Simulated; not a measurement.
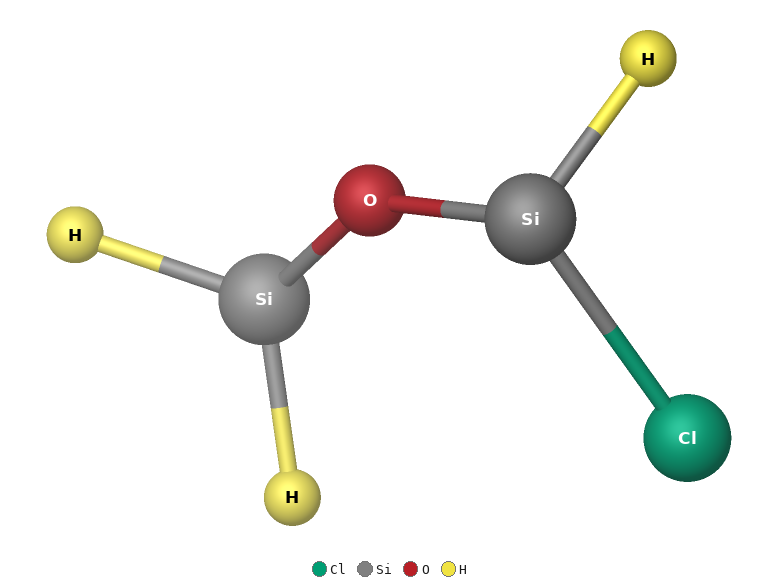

The computed structure is the end point of a PBE0-D4/def2-TZVP optimisation. No frequency run is at hand to confirm it as a minimum. Method: RKS PBE0-D4/def2-TZVPP.

Predict the main results.

The species is ClH₃OSi₂.
- HOMO energy (Kohn–Sham orbital): −5.53 eV
- LUMO energy (Kohn–Sham orbital): −3.62 eV
- HOMO–LUMO gap: 1.90 eV
- dispersion correction: −17.4 kJ/mol

Time and hardware: the PBE0-D4/def2-TZVPP run behind this (7 atoms in its input) took 4.4 s of wall time on 2 threads of Arm Neoverse V2. The host was shared, and the program was a development build.
